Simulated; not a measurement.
# Doping TiRe2 in the C11b ordering with electrons and holes

Aim: follow the density of states, λ and the resistivity of TiRe2 in the C11b ordering as electrons are added or removed on a uniform background. The first relaxation steps of the session are not shown, so no cell shown is the starting entry, unless a step says so.

Main program and level: unnamed code; DFT PBEsol, scalar-relativistic, plane waves, PAW; PAW set soft_1.

The structure was built from a prototype and need not be the compound's stable phase.

## 1. The cell after earlier relaxation steps

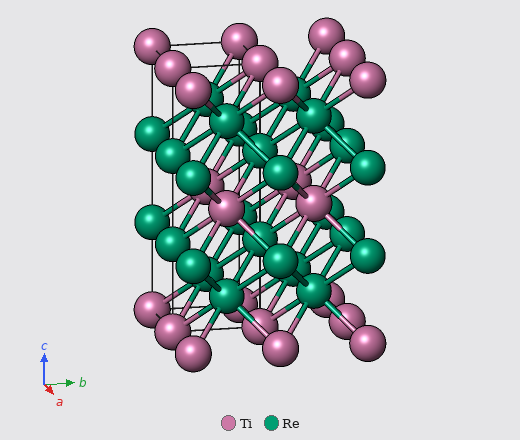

The cell as given, slightly off an axis (titanium pink, rhenium teal). 2×2×1 cells are drawn. This picture shows the conventional cell, with its axes. Some periodic images of atoms are drawn too.

As a file:

```cif
data_structure
_symmetry_space_group_name_H-M 'I4/mmm'
_symmetry_Int_Tables_number 139
_cell_length_a 3.0708
_cell_length_b 3.0708
_cell_length_c 9.3253
_cell_angle_alpha 90.000
_cell_angle_beta 90.000
_cell_angle_gamma 90.000
_cell_volume 87.94
loop_
_atom_site_label
_atom_site_type_symbol
_atom_site_symmetry_multiplicity
_atom_site_Wyckoff_symbol
_atom_site_fract_x
_atom_site_fract_y
_atom_site_fract_z
_atom_site_occupancy
Ti1 Ti 2 a 0.00000 0.00000 0.00000 1
Re1 Re 4 e 0.00000 0.00000 0.33237 1
```

## 2. Tight relaxation

Phonons are second derivatives about the minimum, so the remaining forces must be small: the thresholds are tightened. Earlier relaxation steps are not shown.

input.yaml

```yaml
crystal:
  lattice:
    - [3.0708076001, 0.0, 1.6228e-06]
    - [0.0, 3.0708076001, 1.6228e-06]
    - [1.5354013361, 1.5354013361, 4.6626413734]
  atoms:
    - { symbol: Ti, position: [0.0, 0.0, 0.0] }
    - { symbol: Re, position: [0.6676338687, 0.6676338687, 0.6647322626] }
    - { symbol: Re, position: [0.3323661313, 0.3323661313, 0.3352677374] }
kpoints:
  mp_grid: { grid: [10, 10, 10] }
hamiltonian:
  xc: pbesol
  pseudopotentials: { kind: paw, paw: { folder: soft_1 }, xc_functional: pbe }
scf:
  occupations: { method: methfessel_paxton, width: 0.2 }
output:
  forces: true
  stress: true
  eigenvalues: true
relax:
  adjacent_minimum: "off"
  f_tol: 0.001
  max_steps: 60
  cell: { stress_tol: 0.01 }
```

Command:

```console
> dft run input.yaml --threads 4 --pin off --max-ram 12288MiB --backend cpu --events-out ev --progress --plain --runs-dir out
```

Numbers of over 12 decimals in the logs are rounded to 6 here.

The log of the run:

```text
[the first part of the log is left out]
  E_paw        = -18169.420627  (= ΣΔE_a)
  E_vpaw       = -481.101753  (= ΣTr[D̂ρ^β])
  E_aug_tail   = 0.000039  (compensation charges beyond the density's cutoff)
  E_ewald      = -5018.482096
  E_core_change = 0.606038  (= ΣΔE_core)
  E_smearing   = -0.001509  (= −TS)
  E_closure    = -0.000000  (closes the sum)
  Σ components = -23951.657956   (vs F -23951.657956, Δ=0.00e0)
--- Forces (eV/Å), atoms counted from 1 ---
  atom   1  Ti     0.00000000     0.00000000     0.00000000
  atom   2  Re    -0.00000000    -0.00000000     0.00007655
  atom   3  Re     0.00000000     0.00000000    -0.00007655
  max |Σ_I F_I| component: 8.67e-19 eV/Å
--- Stress (GPa, compression-positive) ---
       -0.000445      -0.000000      -0.000000
       -0.000000      -0.000445      -0.000000
       -0.000000      -0.000000      -0.000398
  P = ⅓ Tr σ = -0.0004 GPa (-0.004 kbar)
--- Band table (eV; the first three rows and the last of 102) ---
  k-point 0: bands = ["-58.6589", "-58.5362", "-34.7857", "-20.7173", "-20.5789", "-20.5789", "-20.1861", "-20.1346", "-20.1346", "-11.2173", "-11.0624", "-11.0624", "12.3413", "16.2805", "16.4020", "17.9828", "18.1966", "19.9086", "19.9086", "20.1576", "21.9776", "21.9776", "23.1441", "23.1441", "23.5300", "23.6191"]
  k-point 1: bands = ["-58.6586", "-58.5365", "-34.7858", "-20.7106", "-20.5800", "-20.5800", "-20.1922", "-20.1334", "-20.1334", "-11.2192", "-11.0624", "-11.0624", "12.4350", "16.1972", "16.3100", "17.8544", "18.3607", "19.8782", "19.8782", "20.1917", "21.7974", "21.7974", "23.4108", "23.4505", "23.4505", "23.5313"]
  k-point 2: bands = ["-58.6577", "-58.5374", "-34.7860", "-20.6923", "-20.5831", "-20.5831", "-20.2091", "-20.1301", "-20.1301", "-11.2239", "-11.0623", "-11.0623", "12.7060", "16.0182", "16.0814", "17.4781", "18.7750", "19.7991", "19.7991", "20.2893", "21.5109", "21.5109", "23.0766", "23.0766", "23.6491", "24.0951"]
  k-point 101: bands = ["-58.5815", "-58.5782", "-34.7382", "-20.8832", "-20.8776", "-20.4567", "-20.3671", "-20.2388", "-20.2325", "-11.2629", "-11.2626", "-11.1909", "15.8855", "16.2600", "17.3964", "17.5034", "18.9418", "19.1267", "19.2582", "21.2948", "21.8209", "23.4247", "23.4806", "23.7592", "23.8176", "24.5415"]
--- Relaxed structure (3 steps of the walk, 2 accepted, 1 SCFs on fresh bases) ---
  F+E_penalty+E_count = -23951.65795606 eV   max|allowed force component| = 7.655e-5 eV/Å   (the final SCF, on the basis selected at the relaxed cell)
  cell:  # Å, volume = 43.9651 Å³
    - [3.071062, -4.2881600694024547e-13, 1.6229111892313535e-6]
    - [-4.2881600694025127e-13, 3.071062, 1.6229111892313645e-6]
    - [1.535528, 1.535528, 4.661561]
  atoms:
    - { symbol: Ti, position: [0, 0, 0] }
    - { symbol: Re, position: [0.667634, 0.667634, 0.664732] }
    - { symbol: Re, position: [0.332366, 0.332366, 0.335268] }
```

Wall time 5.7 s (4 threads of Arm Neoverse V2, shared host); peak memory 0.5 GiB; 21 s of CPU time.

Little changed from the start: no atom moved by 0.005 Å and no cell edge by 0.1 %.

Numbers from this step:

- pressure: -4.29e-4 GPa
- volume per atom: 14.66 Å³/atom
- metallic on mesh: yes
- gap on the k-mesh: 0 eV

The largest force is now 7.7e-5 eV/Å and the largest stress component 4.4e-4 GPa, small enough for phonons.

## 3. Resistivity: q 2×2×2, k 8×8×8, scattering 12×12×12

Phonons, couplings and the Boltzmann equation in one run.

input.yaml

```yaml
crystal:
  lattice:
    - [3.0710617149, 0.0, 1.6229e-06]
    - [0.0, 3.0710617149, 1.6229e-06]
    - [1.535528394, 1.535528394, 4.6615608333]
  atoms:
    - { symbol: Ti, position: [0.0, 0.0, 0.0] }
    - { symbol: Re, position: [0.6676341214, 0.6676341214, 0.6647317572] }
    - { symbol: Re, position: [0.3323658786, 0.3323658786, 0.3352682428] }
kpoints:
  mp_grid: { grid: [8, 8, 8] }
hamiltonian:
  xc: pbesol
  pseudopotentials: { kind: paw, paw: { folder: soft_1 }, xc_functional: pbe }
scf:
  occupations: { method: methfessel_paxton, width: 0.2 }
output:
  eigenvalues: true
phonons:
  method: dfpt
  qmesh: [2, 2, 2]
  temperatures: { t_max: 1000, t_step: 50 }
  qpath:
    path:
      - [[0.0, 0.0, 0.0], [0.5, 0.5, 0.5], [0.5, 0.5, 0.75], [0.5, 0.0, 0.5], [0.0, 0.0, 0.0], [0.0, 0.0, 0.5], [0.44574688, 0.0, 0.72287344]]
      - [[0.55425312, 0.0, 0.27712656], [0.0, 0.0, 0.0]]
      - [[0.5, 0.5, 0.5], [0.55425312, 0.44574688, 0.5]]
      - [[0.44574688, 0.44574688, 0.94574688], [0.0, 0.0, 0.5]]
    npoints: 10
  electrical_resistivity:
    mesh: [12, 12, 12]
    temperatures: [20.0, 50.0, 77.0, 100.0, 150.0, 200.0, 300.0, 400.0, 600.0, 800.0]
```

The log of the run:

```text
Warning: phonons: the dynamical matrix that this run interpolates holds no multipole term above the dipole-dipole one, and a site of this crystal is no centre of inversion, so its interpolated transverse optical and acoustic branches and sound speeds can stay off near Gamma, and the density of states and the thermodynamics with them. What a run solves at a wave vector of phonons.qpoints, Gamma apart, where the deck admits one, is free of this, and under fd what a larger phonons.supercell samples
[...]
Crystal: 3 atoms, lattice volume = 43.965 Å³
Basis set: ecut = 420 eV, 875 PW (Γ), exchange–correlation on 72×72×72 points (8 copies of the dense FFT grid, shifted against one another)
Bands: 26, of which v1, the nominal top of the filled ones, is band 21 counted from 1 (20 counted from 0)
Symmetry: 16 space group operations
k-points: 59 of 512
[...]
SCF iter   1: F=—  HF=-23953.583619 eV  |F-HF|=—  |Δ(HF+E_count)|=         —  Δρ=1.17e-1  dr2=1.32e1  ethr=3.10e-3  ⟨swp⟩=3.9  Hψ=5276  notcnv=0
[...]
SCF iter  10: F=-23951.665983 eV  HF=-23951.665983 eV  |F-HF|=7.28e-12  |Δ(HF+E_count)|=  4.00e-11  S|Δr|=    0.00e0  Δρ=9.23e-8  dr2=3.56e-12  ethr=1.00e-12  ⟨swp⟩=6.7  Hψ=6637  notcnv=0
SCF 1 converged in 10 iterations: F = -23951.665983 eV  dr2 = 3.56e-12
[...]
iter 1 solved again at ethr=1.78e-8 eV; its pass at ethr=3.10e-3 eV (dr2=7.49e-6 eV) is discarded
SCF iter   1: F=—  HF=-23951.665986 eV  |F-HF|=—  |Δ(HF+E_count)|=         —  Δρ=2.85e-7  dr2=3.32e-11  ethr=1.78e-8  ⟨swp⟩=3.2  Hψ=9998  notcnv=0
eigensolver tolerance schedule: the retry pair's looser diagonalisation over-reported the residual by 225327.13 of it (diagonalisation noise at an unbounded share of the residual, at the tolerance the schedule requests for it); recorded, not acted on — ethr = c·dr2/N_el stays at c = 1.0e-1
[...]
SCF iter   2: F=—  HF=-23951.665983 eV  |F-HF|=—  |Δ(HF+E_count)|=   2.18e-6  S|Δr|=    0.00e0  Δρ=1.20e-7  dr2=5.28e-12  ethr=1.00e-12  ⟨swp⟩=2.3  Hψ=6175  notcnv=0
SCF iter   3: F=-23951.665983 eV  HF=-23951.665983 eV  |F-HF|=3.64e-12  |Δ(HF+E_count)|=  7.28e-12  S|Δr|=    0.00e0  Δρ=7.94e-8  dr2=2.27e-12  ethr=1.00e-12  ⟨swp⟩=1.0  Hψ=3304  notcnv=0
SCF 2 converged in 3 iterations: F = -23951.665983 eV  dr2 = 2.27e-12
phonons: the bands overlap, so this run is a metal and interpolates without the dipole-dipole term. If the crystal is really an insulator or semiconductor, its LO-TO splitting is missing
NSCF: frozen V_eff on 59 k-points
[...]
DFPT response loops at q = (0, 0, 0) (fractional): preconditioner auto → Kerker (q_TF=auto, 2.708 Å⁻¹) (partly filled bands, converged f_vac=0.000); β = 1.00, the filter's whole step (`scf.mixing.beta` (0.50) is not read by the response loops under this deck's `scf.mixing.preconditioner`; to damp them name `kerker` or `kerker_dos`, under which they read `scf.mixing.beta`, and type it under 1.00, their step now; both keys bind the ground state too); Broyden in place of MSR1
[...]
SCF iter   1: F=—  HF=-23953.583619 eV  |F-HF|=—  |Δ(HF+E_count)|=         —  Δρ=1.17e-1  dr2=1.32e1  ethr=3.10e-3  ⟨swp⟩=3.9  Hψ=5276  notcnv=0
[...]
SCF iter  10: F=-23951.665983 eV  HF=-23951.665983 eV  |F-HF|=1.82e-11  |Δ(HF+E_count)|=  4.73e-11  S|Δr|=    0.00e0  Δρ=9.27e-8  dr2=3.59e-12  ethr=1.00e-12  ⟨swp⟩=3.0  Hψ=4047  notcnv=0
SCF 3 converged in 10 iterations: F = -23951.665983 eV  dr2 = 3.59e-12
[...]
SCF converged after 10 iterations
Stability not checked: this state was not tested for a lower state beside it, because cold or Methfessel-Paxton smearing, or corrected tetrahedra, fill the levels in a way that the test cannot read (fill_not_monotonic; see scf.lower_state_search)
Free energy (F): -23951.665983 eV
[...]
Internal energy: -23951.667853 eV  (E = F + TS)
E sigma→0 (E₀):  -23951.666451 eV
Entropy (-TS):   0.001869 eV (0.623 meV/atom)
Fermi energy:    21.726571 eV
Step filling:    the computed levels leave a gap of 0.0058 eV = 0.0 smearing widths at the electron count; against every level under it full and every level over it empty, smearing changes F+E_penalty+E_count by -1.505 meV and its σ→0 estimate by -1.972 meV
[...]
--- Band table (eV; the first three rows and the last of 59) ---
  k-point 0: bands = [... 17 lower, 19.9124, 19.9124, 20.1598, 21.9823, 21.9823, 23.1421, 23.1421, 23.5285, ... 1 higher]
  k-point 1: bands = [... 17 lower, 19.8659, 19.8659, 20.2128, 21.7274, 21.7274, 23.3440, 23.4226, 23.5926, ... 1 higher]
  k-point 2: bands = [... 17 lower, 19.7547, 19.7547, 20.3597, 21.3912, 21.3912, 22.8461, 22.8537, 23.6823, ... 1 higher]
  k-point 58: bands = [... 17 lower, 19.1883, 19.1883, 21.5560, 21.5560, 23.4411, 23.4706, 23.7634, 23.8217, ... 1 higher]
--- Phonons (Γ-DFPT): 4 representative perturbations + reference (Σ response iterations 16) ---
  ASR residual: 6.074e-5 → 0.000e0 eV/Å²; symmetrization residual: 2.388e-7 eV/Å²
  ASR residual per site (eV/Å²): 6.07e-5 1.25e-5 1.25e-5
  Γ frequencies (cm⁻¹): 0.00 0.00 0.00 160.32 160.32 223.87 246.54 246.54 320.25
--- Phonons (arbitrary-q DFPT): 4 irreducible q on the 2×2×2 mesh ---
  q = [0.0000, 0.0000, 0.0000] (star 1, of the zone-centre solve; hermiticity 2.26e-8, symmetrization 2.24e-9): -0.00 -0.00 0.00 160.32 160.32 223.87 246.54 246.54 320.25
  q = [0.0000, 0.0000, -0.5000] (star 1, 4 solved perturbations in 600 linear systems a pass and spin channel, the states on 260 of 512 k-point pairs; hermiticity 2.88e-5, symmetrization 1.22e-5): 91.08 91.08 128.40 137.55 137.55 188.05 239.94 239.94 303.20
[...]
sum rule: each row above includes the acoustic sum rule's correction from the zone centre's row sums; it moved no ω² by more than (0.59 cm⁻¹)²
  mesh force constants: q→R imaginary residual 1.38e-17; ASR residual 6.074e-5 → 0.000e0 eV/Å²; symmetrization residual 2.842e-14 eV/Å²
  interpolated dispersion: 94 rows × 9 modes
  density of states and harmonic sums: on the 22×22×14 q-mesh, interpolated from the force constants of a 2×2×2 supercell (no non-analytic term)
  largest difference from the sums on the solved wave vectors: F 7.35e-2 eV, S 1.06e-4 and C_V 3.23e-5 eV/K
  zero-point energy: 0.109898 eV/cell   skipped modes (ω ≤ 0): 3   left out of the sums: 4.92e-5 of the cell's modes: C_V's classical limit lies that fraction below 3 k_B per atom; for a crystal, a wire or a layer, F and S can be off by more, and a phonons.interpolated_qmesh denser along its periods is the remedy for the sampling
--- Electrical resistivity: potentials and phonons of a 2×2×2 supercell ---
  scattering by harmonic phonons alone, with no dipole-dipole term; scattering by other electrons, impurities, surfaces and spin disorder is left out, and so is spin–orbit coupling
  the resistivity is that of a variational response, whose dependence on the energy is improved iteratively
  at the Fermi level of each mesh (of a tensor a third of its trace):
           mesh   spin    states/(eV spin)  plasma energy (eV)         λ      λ_tr    ħω_log (meV)
       12×12×12                     0.8055              5.7916    0.3021    0.3079          21.460
          6×6×6                     0.7705              5.5086    0.2895    0.3023          21.487
          3×3×3                     0.9721              5.4572    0.3671    0.3792          22.312
  resistivity on the deck's mesh, µΩ·cm:
     T (K)       trace/3  mesh converged            xx            yy            zz    lowest order   relaxation time
     20.00     4.2399e-3              no     3.8823e-3     3.8823e-3     4.9551e-3       8.3090e-3         5.3119e-3
     50.00     2.6925e-1              no     2.4421e-1     2.4421e-1     3.1932e-1       3.7878e-1         2.7778e-1
     77.00      1.0080e0              no     9.0772e-1     9.0772e-1      1.2085e0        1.2171e0          1.0303e0
    100.00      1.8697e0              no      1.6778e0      1.6778e0      2.2534e0        2.1187e0          1.9017e0
    150.00      3.9784e0              no      3.5564e0      3.5564e0      4.8222e0        4.2423e0          4.0179e0
    200.00      6.0906e0              no      5.4354e0      5.4354e0      7.4011e0        6.3635e0          6.1319e0
    300.00      1.0117e1              no      9.0147e0      9.0147e0      1.2322e1        1.0462e1          1.0165e1
    400.00      1.3973e1              no      1.2442e1      1.2442e1      1.7036e1        1.4433e1          1.4033e1
    600.00      2.1428e1              no      1.9072e1      1.9072e1      2.6141e1        2.2197e1          2.1522e1
    800.00      2.8647e1              no      2.5505e1      2.5505e1      3.4930e1        2.9869e1          2.8794e1
  mean free path at 20 K (of a tensor a third of its trace): 37979 nm by what each carries, 22968 by the Fermi surface alone
[...]
Hall coefficient in a weak field at 50 K (a third of the trace): 2.174e-10 m³/C (as a tensor it moves by 32.7 % between the two finest meshes); by each state's relaxation time: 2.076e-10 m³/C; by a constant relaxation time: 9.577e-11 m³/C
[...]
the resistivity times a path that all electrons share, by the Fermi surface of the deck's mesh alone (a third of the trace): 9.686e-16 Ω·m²
  not converged in the mesh (λ; λ_tr; the resistivity at 20 K by 50.91 %; the resistivity at 50 K by 29.68 %; the resistivity at 77 K by 34.04 %; the resistivity at 100 K by 34.97 %; the resistivity at 150 K by 35.13 %; the resistivity at 200 K by 34.66 %; the resistivity at 300 K by 33.32 %; the resistivity at 400 K by 31.99 %; the resistivity at 600 K by 30.68 %; the resistivity at 800 K by 30.34 %): between neighb [...]
  vibrations of 8 cells: unjudged by the run; compare a larger repeat
  the changes of the potential over all sites missed a rigid shift's by 0.00 % (the site terms' by 0.01 %)
  between the force constants' wavevectors the phonons are obtained by Fourier interpolation alone: along a vector of fewer than three repeats the shortest translation of the supercell is 6.142 Å, and under 7.500 Å the phonon self-energy is left out by default: enlarge phonons.supercell (under dfpt, phonons.qmesh)
```

The job ended after 3.3 min (4 threads; peak memory 1.2 GiB).

Numbers from this step:

```
zero point energy                                                              : 0.1099 eV/cell
share of imaginary modes in the plain interpolation between solved wavevectors : 0
highest frequency, solved or plainly interpolated                              : 344.4 cm⁻¹
Debye temperature (second moment)                                              : 391 K
resistivity at 300 K                                                           : 10.12 μΩ cm, mean of the axes
coupling constant λ                                                            : 0.3021
density of states at the Fermi level                                           : 0.8055 states/eV a spin and cell
log mean phonon energy ħω_log                                                  : 21.46 meV
transport coupling constant λ_tr                                               : 0.3023, 0.3023, 0.3192 (xx, yy, zz)
Drude plasma energy                                                            : 6.022, 6.022, 5.3 eV (xx, yy, zz)
resistivity times mean free path                                               : 9.199, 9.199, 10.66 × 10⁻¹⁶ Ω m² (xx, yy, zz)
second-moment phonon energy ħω₂                                                : 24.69 meV, from the broadened α²F curve
```

Solved on the 2×2×2 mesh alone; all other wavevectors are interpolated. Phonon branches along the path, in cm⁻¹:

```tsv
point	branch 1	branch 2	branch 3	branch 4	branch 5	branch 6	branch 7	branch 8	branch 9
Γ	0	0	0	160	160	224	246	246	320
X	139	146	149	167	193	203	285	329	333
P	144	144	154	160	198	198	285	331	331
N	131	139	140	149	175	196	234	284	344
Γ	0	0	0	160	160	224	246	246	320
M	91	91	128	138	138	188	240	240	303
S	133	134	142	144	174	200	234	282	342
jump to S0	133	134	142	144	174	200	234	282	342
Γ	0	0	0	160	160	224	246	246	320
jump to X	139	146	149	167	193	203	285	329	333
R	140	148	148	166	192	200	285	327	332
jump to G	140	148	148	166	192	200	285	327	332
M	91	91	128	138	138	188	240	240	303
```

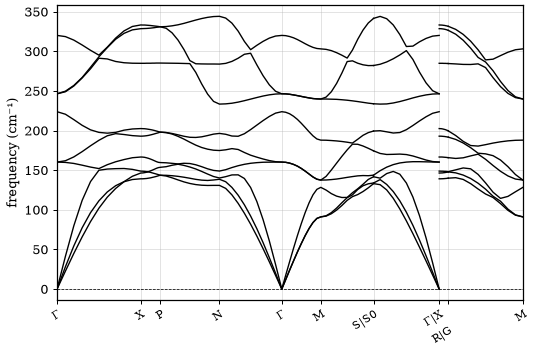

Phonon branches along the path.

The Eliashberg function α²F has structure finer than the step of the table below, so its rows give means over 2 meV, whole bins alone (the curve runs from 0.167 to 42.5 meV). Peaks (meV: height): α²F 19.5: 0.360, 22.2: 0.171, 24.2: 0.245, 30.2: 0.243, 35.2: 0.342, 41.9: 0.125; α²F tr 19.5: 0.335, 24.2: 0.208, 30.2: 0.266, 35.2: 0.407, 41.9: 0.130.

The Eliashberg function α²F by phonon energy; means over each step:

```tsv
phonon energy (meV)	α²F	α²F tr
2	7.1e-5	1.7e-5
4	9.1e-4	4.1e-4
6	0.00344	0.00225
8	0.00813	0.00668
10	0.0158	0.0140
12	0.0311	0.0284
14	0.0635	0.0599
16	0.141	0.144
18	0.180	0.191
20	0.194	0.183
22	0.124	0.114
24	0.167	0.158
26	0.0345	0.0248
28	0.00673	0.00428
30	0.170	0.182
32	0.102	0.117
34	0.0772	0.0997
36	0.184	0.234
38	0.0803	0.101
40	0.0738	0.0817
```

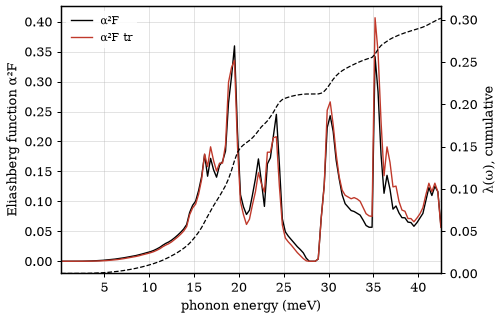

Eliashberg function α²F, plotted against phonon energy. The dashed line is the running λ.

Phonon-limited, linearised Boltzmann equation on a 12x12x12 mesh. Resistivity against temperature; values in μΩ cm:

```tsv
temperature (K)	along x	along z
20	0.00388	0.00496
50	0.244	0.319
77	0.908	1.21
100	1.68	2.25
150	3.56	4.82
200	5.43	7.40
300	9.02	12.3
400	12.4	17.0
600	19.1	26.1
800	25.5	34.9
```

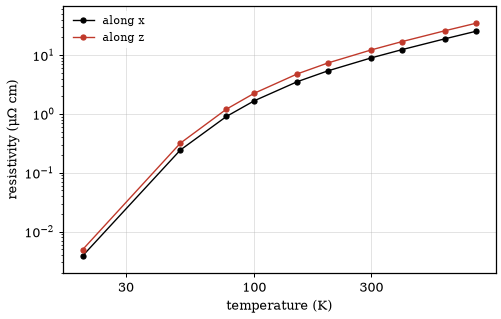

Resistivity, plotted against temperature.

Resistivity, by row:

```tsv
T (K)	ρ_xx (μΩ cm)	ρ_yy	ρ_zz	ρ by Ziman's lowest order, mean	ρ by relaxation times, mean	within 2 % of the coarser mesh
20	0.003882	0.003882	0.004955	0.008309	0.005312	no
50	0.2442	0.2442	0.3193	0.3788	0.2778	no
77	0.9077	0.9077	1.208	1.217	1.03	no
100	1.678	1.678	2.253	2.119	1.902	no
150	3.556	3.556	4.822	4.242	4.018	no
200	5.435	5.435	7.401	6.363	6.132	no
300	9.015	9.015	12.32	10.46	10.16	no
400	12.44	12.44	17.04	14.43	14.03	no
600	19.07	19.07	26.14	22.2	21.52	no
800	25.51	25.51	34.93	29.87	28.79	no
```

Some points of the scattering mesh along the symmetry lines, up to three branches each (those of largest λ), at most 39 rows; the frequencies are those of the scattering step, which can differ from the solved and plainly interpolated ones; single rows converge slowly. Mode couplings:

```tsv
q1	q2	q3	branch	ħω (meV)	λ_q	half width (meV)
0.4167	0.4167	0.4167	2	17.11	0.0305	0.0226
0.4167	0.4167	0.4167	3	18.85	0.0164	0.0147
0.4167	0.4167	0.4167	6	24.95	0.0173	0.0273
0.5	0.1667	0.5833	1	16.28	0.0384	0.0258
0.5	0.1667	0.5833	3	18.55	0.0294	0.0256
0.5	0.1667	0.5833	9	42.26	0.0292	0.132
0.1667	0	0.1667	3	11.87	0.0713	0.0254
0.1667	0	0.1667	4	19.83	0.11	0.109
0.1667	0	0.1667	5	20.45	0.121	0.128
0	0	0.3333	6	24.83	0.0905	0.141
0	0	0.3333	7	29.95	0.105	0.239
0	0	0.3333	8	29.95	0.105	0.239
0	0	0.5	3	15.92	0.0401	0.0257
0	0	0.5	6	23.31	0.0772	0.106
0	0	0.5	9	37.59	0.0448	0.16
```

[end of part 1 of 4]

[Logs are printed without paths, hosts, clocks, repeated set-up lines and the standing remarks that a program may print on its own settings, such as how far it seeks lower states.]

[Hosts, paths, dates, database ids (printed as entryN), source tags and the programs' standing remarks are cut or masked in the printed files.]
